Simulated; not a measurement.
## Molecular dynamics, with input and output: GaH2ClF (part 1 of 3)

System: GaH2ClF, multiplicity 2.
Method: UKS PBE/def2-SVP.

It belongs to a series of runs on one base structure; here: dynamics from the highest image of the converged band.

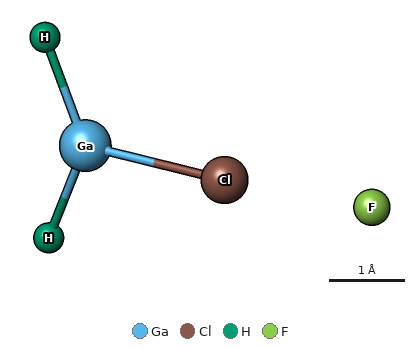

The starting structure (ball-and-stick view, seen at a tilt). Sticks mark near contacts.

## The input
```yaml
crystal:
  periodic: [false, false, false]
  atoms:
    - { symbol: Ga, position_ang: [0.155193, -0.262625, -0.002251] }
    - { symbol: Cl, position_ang: [-0.132803, 0.319142, 2.104357] }
    - { symbol: H, position_ang: [1.378327, -1.210889, -0.246185] }
    - { symbol: H, position_ang: [-0.928119, 0.398691, -0.921428] }
    - { symbol: F, position_ang: [-0.472596, 0.75568, 4.275506] }
magnetization:
  spin_polarized: true
  initial_magnetization: 1
basis:
  gaussian: { orbitals: def2-SVP }
hamiltonian:
  xc: pbe
md:
  timestep: 0.5
  n_steps: 200
  ensemble: nve
  temperature: 100.0
  initial_velocities: maxwell_boltzmann
  seed: 5399
```

Hardware: 2 threads of Arm Neoverse V1, 24 GiB of memory available, shared host.

Launch command:
```bash
dft run input.yaml --threads 2 --pin off --max-ram 3072MiB --backend cpu --events-out ev --progress --plain --runs-dir out
```

## Log
```
Engine: dft, aarch64-unknown-linux-gnu
Functional definition: PBE
  parameter kappa = 0.804
  parameter beta = 0.06672455060314922
  exchange = pbe_x(kappa = kappa, mu = beta*pi^2/3)
  correlation = pbe_c(beta = beta)
814 factors; their error is unknown
mean field evaluation 1: about -67612.9744 eV, gradient 3.8e1 eV
mean field evaluation 2: about -67275.4693 eV, gradient 1.4e2 eV
mean field evaluation 4: about -67608.9220 eV, gradient 3.5e1 eV
mean field evaluation 8: about -67619.3441 eV, gradient 2.9e-2 eV
mean field evaluation 16: about -67615.9166 eV, gradient 1.8e1 eV
mean field evaluation 32: about -67619.1259 eV, gradient 5.8e0 eV
mean field -67619.30398222 eV, -2484.9635873360 hartree, gradient 8.4e-6 eV, S^2 0.751295; 7 other end points of the search recorded, 0 dependent functions left out
the calculation of the forces begins
reference -67619.30401483 eV, -2484.9635885344 hartree; 30, 29 occupied and 44, 45 virtual orbitals, 814 factors
md step     0: t =     0.00 fs  T =   100.0 K  F+E_penalty+E_count = -67619.30398222 eV  E_kin = 0.038778 eV  conserved = -67619.26520422 eV  (149 SCF iters)
these checks for a lower state are left out or cut short: starts, cluster_reference, orbital_swaps, neighbouring_geometries, increment
814 factors; their error is unknown
mean field -67619.30381948 eV, -2484.9635813557 hartree, gradient 2.0e-5 eV, S^2 0.751294; 0 other end points of the search recorded, 0 dependent functions left out
the calculation of the forces begins
reference -67619.30385210 eV, -2484.9635825543 hartree; 30, 29 occupied and 44, 45 virtual orbitals, 814 factors
md step     1: t =     0.50 fs  T =    99.6 K  F+E_penalty+E_count = -67619.30381948 eV  E_kin = 0.038616 eV  conserved = -67619.26520329 eV  (32 SCF iters)
[... from here on the SCF iterations and repeated set-up lines of each step are left out, up to the last step ...]
md step     2: t =     1.00 fs  T =    98.3 K  F+E_penalty+E_count = -67619.30333318 eV  E_kin = 0.038133 eV  conserved = -67619.26520063 eV  (31 SCF iters)
md step     3: t =     1.50 fs  T =    96.4 K  F+E_penalty+E_count = -67619.30256335 eV  E_kin = 0.037367 eV  conserved = -67619.26519678 eV  (32 SCF iters)
md step     4: t =     2.00 fs  T =    93.8 K  F+E_penalty+E_count = -67619.30157032 eV  E_kin = 0.036378 eV  conserved = -67619.26519214 eV  (32 SCF iters)
md step     5: t =     2.50 fs  T =    90.9 K  F+E_penalty+E_count = -67619.30042748 eV  E_kin = 0.035240 eV  conserved = -67619.26518733 eV  (32 SCF iters)
md step     6: t =     3.00 fs  T =    87.8 K  F+E_penalty+E_count = -67619.29921168 eV  E_kin = 0.034029 eV  conserved = -67619.26518312 eV  (32 SCF iters)
md step     7: t =     3.50 fs  T =    84.6 K  F+E_penalty+E_count = -67619.29799232 eV  E_kin = 0.032813 eV  conserved = -67619.26517973 eV  (31 SCF iters)
md step     8: t =     4.00 fs  T =    81.6 K  F+E_penalty+E_count = -67619.29682314 eV  E_kin = 0.031645 eV  conserved = -67619.26517779 eV  (33 SCF iters)
md step     9: t =     4.50 fs  T =    78.8 K  F+E_penalty+E_count = -67619.29573481 eV  E_kin = 0.030557 eV  conserved = -67619.26517748 eV  (33 SCF iters)
md step    10: t =     5.00 fs  T =    76.2 K  F+E_penalty+E_count = -67619.29473227 eV  E_kin = 0.029554 eV  conserved = -67619.26517872 eV  (32 SCF iters)
md step    11: t =     5.50 fs  T =    73.8 K  F+E_penalty+E_count = -67619.29379615 eV  E_kin = 0.028615 eV  conserved = -67619.26518117 eV  (32 SCF iters)
md step    12: t =     6.00 fs  T =    71.4 K  F+E_penalty+E_count = -67619.29288811 eV  E_kin = 0.027704 eV  conserved = -67619.26518428 eV  (32 SCF iters)
md step    13: t =     6.50 fs  T =    69.0 K  F+E_penalty+E_count = -67619.29195920 eV  E_kin = 0.026772 eV  conserved = -67619.26518736 eV  (33 SCF iters)
md step    14: t =     7.00 fs  T =    66.5 K  F+E_penalty+E_count = -67619.29095982 eV  E_kin = 0.025770 eV  conserved = -67619.26518994 eV  (33 SCF iters)
md step    15: t =     7.50 fs  T =    63.6 K  F+E_penalty+E_count = -67619.28984895 eV  E_kin = 0.024657 eV  conserved = -67619.26519146 eV  (33 SCF iters)
md step    16: t =     8.00 fs  T =    60.4 K  F+E_penalty+E_count = -67619.28860240 eV  E_kin = 0.023411 eV  conserved = -67619.26519174 eV  (33 SCF iters)
md step    17: t =     8.50 fs  T =    56.8 K  F+E_penalty+E_count = -67619.28721719 eV  E_kin = 0.022027 eV  conserved = -67619.26519046 eV  (33 SCF iters)
md step    18: t =     9.00 fs  T =    52.9 K  F+E_penalty+E_count = -67619.28571389 eV  E_kin = 0.020526 eV  conserved = -67619.26518770 eV  (33 SCF iters)
md step    19: t =     9.50 fs  T =    48.9 K  F+E_penalty+E_count = -67619.28413482 eV  E_kin = 0.018951 eV  conserved = -67619.26518394 eV  (33 SCF iters)
md step    20: t =    10.00 fs  T =    44.8 K  F+E_penalty+E_count = -67619.28253911 eV  E_kin = 0.017360 eV  conserved = -67619.26517952 eV  (33 SCF iters)
md step    21: t =    10.50 fs  T =    40.8 K  F+E_penalty+E_count = -67619.28099646 eV  E_kin = 0.015822 eV  conserved = -67619.26517495 eV  (33 SCF iters)
md step    22: t =    11.00 fs  T =    37.2 K  F+E_penalty+E_count = -67619.27957935 eV  E_kin = 0.014409 eV  conserved = -67619.26517069 eV  (34 SCF iters)
md step    23: t =    11.50 fs  T =    34.0 K  F+E_penalty+E_count = -67619.27835531 eV  E_kin = 0.013188 eV  conserved = -67619.26516721 eV  (28 SCF iters)
md step    24: t =    12.00 fs  T =    31.5 K  F+E_penalty+E_count = -67619.27737982 eV  E_kin = 0.012215 eV  conserved = -67619.26516484 eV  (30 SCF iters)
md step    25: t =    12.50 fs  T =    29.7 K  F+E_penalty+E_count = -67619.27669079 eV  E_kin = 0.011527 eV  conserved = -67619.26516379 eV  (27 SCF iters)
md step    26: t =    13.00 fs  T =    28.7 K  F+E_penalty+E_count = -67619.27630499 eV  E_kin = 0.011141 eV  conserved = -67619.26516420 eV  (27 SCF iters)
md step    27: t =    13.50 fs  T =    28.5 K  F+E_penalty+E_count = -67619.27621660 eV  E_kin = 0.011051 eV  conserved = -67619.26516591 eV  (26 SCF iters)
md step    28: t =    14.00 fs  T =    29.0 K  F+E_penalty+E_count = -67619.27639851 eV  E_kin = 0.011230 eV  conserved = -67619.26516876 eV  (28 SCF iters)
md step    29: t =    14.50 fs  T =    30.0 K  F+E_penalty+E_count = -67619.27680556 eV  E_kin = 0.011633 eV  conserved = -67619.26517242 eV  (28 SCF iters)
md step    30: t =    15.00 fs  T =    31.5 K  F+E_penalty+E_count = -67619.27738001 eV  E_kin = 0.012204 eV  conserved = -67619.26517643 eV  (31 SCF iters)
md step    31: t =    15.50 fs  T =    33.2 K  F+E_penalty+E_count = -67619.27805839 eV  E_kin = 0.012878 eV  conserved = -67619.26518033 eV  (32 SCF iters)
md step    32: t =    16.00 fs  T =    35.1 K  F+E_penalty+E_count = -67619.27877915 eV  E_kin = 0.013596 eV  conserved = -67619.26518363 eV  (32 SCF iters)
md step    33: t =    16.50 fs  T =    36.9 K  F+E_penalty+E_count = -67619.27949030 eV  E_kin = 0.014304 eV  conserved = -67619.26518592 eV  (34 SCF iters)
md step    34: t =    17.00 fs  T =    38.6 K  F+E_penalty+E_count = -67619.28015599 eV  E_kin = 0.014969 eV  conserved = -67619.26518690 eV  (34 SCF iters)
md step    35: t =    17.50 fs  T =    40.2 K  F+E_penalty+E_count = -67619.28076087 eV  E_kin = 0.015575 eV  conserved = -67619.26518633 eV  (32 SCF iters)
md step    36: t =    18.00 fs  T =    41.6 K  F+E_penalty+E_count = -67619.28131246 eV  E_kin = 0.016128 eV  conserved = -67619.26518456 eV  (33 SCF iters)
md step    37: t =    18.50 fs  T =    43.0 K  F+E_penalty+E_count = -67619.28183878 eV  E_kin = 0.016657 eV  conserved = -67619.26518177 eV  (33 SCF iters)
md step    38: t =    19.00 fs  T =    44.4 K  F+E_penalty+E_count = -67619.28238396 eV  E_kin = 0.017205 eV  conserved = -67619.26517852 eV  (32 SCF iters)
md step    39: t =    19.50 fs  T =    46.0 K  F+E_penalty+E_count = -67619.28300017 eV  E_kin = 0.017825 eV  conserved = -67619.26517527 eV  (33 SCF iters)
md step    40: t =    20.00 fs  T =    47.9 K  F+E_penalty+E_count = -67619.28373836 eV  E_kin = 0.018566 eV  conserved = -67619.26517270 eV  (33 SCF iters)
md step    41: t =    20.50 fs  T =    50.2 K  F+E_penalty+E_count = -67619.28463835 eV  E_kin = 0.019467 eV  conserved = -67619.26517140 eV  (33 SCF iters)
md step    42: t =    21.00 fs  T =    53.0 K  F+E_penalty+E_count = -67619.28572018 eV  E_kin = 0.020548 eV  conserved = -67619.26517171 eV  (33 SCF iters)
md step    43: t =    21.50 fs  T =    56.2 K  F+E_penalty+E_count = -67619.28697879 eV  E_kin = 0.021805 eV  conserved = -67619.26517372 eV  (33 SCF iters)
md step    44: t =    22.00 fs  T =    59.8 K  F+E_penalty+E_count = -67619.28838229 eV  E_kin = 0.023205 eV  conserved = -67619.26517727 eV  (33 SCF iters)
md step    45: t =    22.50 fs  T =    63.7 K  F+E_penalty+E_count = -67619.28987479 eV  E_kin = 0.024693 eV  conserved = -67619.26518194 eV  (33 SCF iters)
md step    46: t =    23.00 fs  T =    67.6 K  F+E_penalty+E_count = -67619.29138281 eV  E_kin = 0.026196 eV  conserved = -67619.26518713 eV  (33 SCF iters)
md step    47: t =    23.50 fs  T =    71.3 K  F+E_penalty+E_count = -67619.29282459 eV  E_kin = 0.027632 eV  conserved = -67619.26519212 eV  (32 SCF iters)
md step    48: t =    24.00 fs  T =    74.6 K  F+E_penalty+E_count = -67619.29412043 eV  E_kin = 0.028924 eV  conserved = -67619.26519619 eV  (32 SCF iters)
md step    49: t =    24.50 fs  T =    77.4 K  F+E_penalty+E_count = -67619.29520325 eV  E_kin = 0.030004 eV  conserved = -67619.26519938 eV  (31 SCF iters)
md step    50: t =    25.00 fs  T =    79.5 K  F+E_penalty+E_count = -67619.29602453 eV  E_kin = 0.030824 eV  conserved = -67619.26520066 eV  (33 SCF iters)
md step    51: t =    25.50 fs  T =    80.9 K  F+E_penalty+E_count = -67619.29656170 eV  E_kin = 0.031361 eV  conserved = -67619.26520051 eV  (34 SCF iters)
md step    52: t =    26.00 fs  T =    81.5 K  F+E_penalty+E_count = -67619.29681749 eV  E_kin = 0.031619 eV  conserved = -67619.26519884 eV  (33 SCF iters)
md step    53: t =    26.50 fs  T =    81.5 K  F+E_penalty+E_count = -67619.29681891 eV  E_kin = 0.031623 eV  conserved = -67619.26519597 eV  (34 SCF iters)
md step    54: t =    27.00 fs  T =    81.0 K  F+E_penalty+E_count = -67619.29661235 eV  E_kin = 0.031420 eV  conserved = -67619.26519232 eV  (34 SCF iters)
md step    55: t =    27.50 fs  T =    80.1 K  F+E_penalty+E_count = -67619.29625671 eV  E_kin = 0.031068 eV  conserved = -67619.26518831 eV  (34 SCF iters)
md step    56: t =    28.00 fs  T =    79.0 K  F+E_penalty+E_count = -67619.29581597 eV  E_kin = 0.030631 eV  conserved = -67619.26518452 eV  (34 SCF iters)
md step    57: t =    28.50 fs  T =    77.8 K  F+E_penalty+E_count = -67619.29535110 eV  E_kin = 0.030170 eV  conserved = -67619.26518134 eV  (32 SCF iters)
md step    58: t =    29.00 fs  T =    76.7 K  F+E_penalty+E_count = -67619.29491328 eV  E_kin = 0.029734 eV  conserved = -67619.26517911 eV  (34 SCF iters)
md step    59: t =    29.50 fs  T =    75.7 K  F+E_penalty+E_count = -67619.29453833 eV  E_kin = 0.029360 eV  conserved = -67619.26517806 eV  (33 SCF iters)
md step    60: t =    30.00 fs  T =    75.0 K  F+E_penalty+E_count = -67619.29424317 eV  E_kin = 0.029065 eV  conserved = -67619.26517826 eV  (34 SCF iters)
md step    61: t =    30.50 fs  T =    74.4 K  F+E_penalty+E_count = -67619.29402454 eV  E_kin = 0.028845 eV  conserved = -67619.26517966 eV  (34 SCF iters)
md step    62: t =    31.00 fs  T =    74.0 K  F+E_penalty+E_count = -67619.29385999 eV  E_kin = 0.028678 eV  conserved = -67619.26518205 eV  (35 SCF iters)
md step    63: t =    31.50 fs  T =    73.6 K  F+E_penalty+E_count = -67619.29371120 eV  E_kin = 0.028526 eV  conserved = -67619.26518510 eV  (34 SCF iters)
md step    64: t =    32.00 fs  T =    73.1 K  F+E_penalty+E_count = -67619.29352920 eV  E_kin = 0.028341 eV  conserved = -67619.26518840 eV  (33 SCF iters)
md step    65: t =    32.50 fs  T =    72.4 K  F+E_penalty+E_count = -67619.29326110 eV  E_kin = 0.028070 eV  conserved = -67619.26519148 eV  (33 SCF iters)
md step    66: t =    33.00 fs  T =    71.3 K  F+E_penalty+E_count = -67619.29285764 eV  E_kin = 0.027664 eV  conserved = -67619.26519386 eV  (34 SCF iters)
md step    67: t =    33.50 fs  T =    69.8 K  F+E_penalty+E_count = -67619.29228072 eV  E_kin = 0.027086 eV  conserved = -67619.26519513 eV  (34 SCF iters)
md step    68: t =    34.00 fs  T =    67.9 K  F+E_penalty+E_count = -67619.29151001 eV  E_kin = 0.026315 eV  conserved = -67619.26519499 eV  (34 SCF iters)
md step    69: t =    34.50 fs  T =    65.4 K  F+E_penalty+E_count = -67619.29054773 eV  E_kin = 0.025354 eV  conserved = -67619.26519331 eV  (34 SCF iters)
md step    70: t =    35.00 fs  T =    62.5 K  F+E_penalty+E_count = -67619.28942048 eV  E_kin = 0.024230 eV  conserved = -67619.26519001 eV  (34 SCF iters)
md step    71: t =    35.50 fs  T =    59.3 K  F+E_penalty+E_count = -67619.28817863 eV  E_kin = 0.022993 eV  conserved = -67619.26518566 eV  (34 SCF iters)
md step    72: t =    36.00 fs  T =    56.0 K  F+E_penalty+E_count = -67619.28689093 eV  E_kin = 0.021710 eV  conserved = -67619.26518061 eV  (34 SCF iters)
md step    73: t =    36.50 fs  T =    52.8 K  F+E_penalty+E_count = -67619.28563745 eV  E_kin = 0.020462 eV  conserved = -67619.26517551 eV  (34 SCF iters)
md step    74: t =    37.00 fs  T =    49.8 K  F+E_penalty+E_count = -67619.28449966 eV  E_kin = 0.019329 eV  conserved = -67619.26517090 eV  (34 SCF iters)
md step    75: t =    37.50 fs  T =    47.4 K  F+E_penalty+E_count = -67619.28355046 eV  E_kin = 0.018383 eV  conserved = -67619.26516744 eV  (33 SCF iters)
md step    76: t =    38.00 fs  T =    45.6 K  F+E_penalty+E_count = -67619.28284463 eV  E_kin = 0.017679 eV  conserved = -67619.26516555 eV  (33 SCF iters)
md step    77: t =    38.50 fs  T =    44.5 K  F+E_penalty+E_count = -67619.28241196 eV  E_kin = 0.017247 eV  conserved = -67619.26516539 eV  (34 SCF iters)
md step    78: t =    39.00 fs  T =    44.1 K  F+E_penalty+E_count = -67619.28225433 eV  E_kin = 0.017087 eV  conserved = -67619.26516700 eV  (34 SCF iters)
md step    79: t =    39.50 fs  T =    44.3 K  F+E_penalty+E_count = -67619.28234660 eV  E_kin = 0.017176 eV  conserved = -67619.26517022 eV  (34 SCF iters)
md step    80: t =    40.00 fs  T =    45.0 K  F+E_penalty+E_count = -67619.28264088 eV  E_kin = 0.017467 eV  conserved = -67619.26517404 eV  (34 SCF iters)
md step    81: t =    40.50 fs  T =    46.2 K  F+E_penalty+E_count = -67619.28307605 eV  E_kin = 0.017898 eV  conserved = -67619.26517823 eV  (34 SCF iters)
md step    82: t =    41.00 fs  T =    47.5 K  F+E_penalty+E_count = -67619.28358609 eV  E_kin = 0.018404 eV  conserved = -67619.26518204 eV  (34 SCF iters)
md step    83: t =    41.50 fs  T =    48.8 K  F+E_penalty+E_count = -67619.28411062 eV  E_kin = 0.018926 eV  conserved = -67619.26518511 eV  (34 SCF iters)
md step    84: t =    42.00 fs  T =    50.1 K  F+E_penalty+E_count = -67619.28460240 eV  E_kin = 0.019416 eV  conserved = -67619.26518681 eV  (35 SCF iters)
md step    85: t =    42.50 fs  T =    51.2 K  F+E_penalty+E_count = -67619.28503399 eV  E_kin = 0.019847 eV  conserved = -67619.26518712 eV  (34 SCF iters)
md step    86: t =    43.00 fs  T =    52.1 K  F+E_penalty+E_count = -67619.28539975 eV  E_kin = 0.020214 eV  conserved = -67619.26518609 eV  (34 SCF iters)
md step    87: t =    43.50 fs  T =    52.9 K  F+E_penalty+E_count = -67619.28571541 eV  E_kin = 0.020531 eV  conserved = -67619.26518394 eV  (146 SCF iters)
md step    88: t =    44.00 fs  T =    53.7 K  F+E_penalty+E_count = -67619.28601453 eV  E_kin = 0.020834 eV  conserved = -67619.26518103 eV  (34 SCF iters)
md step    89: t =    44.50 fs  T =    54.6 K  F+E_penalty+E_count = -67619.28634295 eV  E_kin = 0.021165 eV  conserved = -67619.26517779 eV  (34 SCF iters)
md step    90: t =    45.00 fs  T =    55.6 K  F+E_penalty+E_count = -67619.28675188 eV  E_kin = 0.021577 eV  conserved = -67619.26517469 eV  (34 SCF iters)
```

The PBE/def2-SVP dynamics run behind this (5 atoms in its input) took 6.1 min on 2 threads of Arm Neoverse V1. The machine was shared with other jobs. The program was a development build.
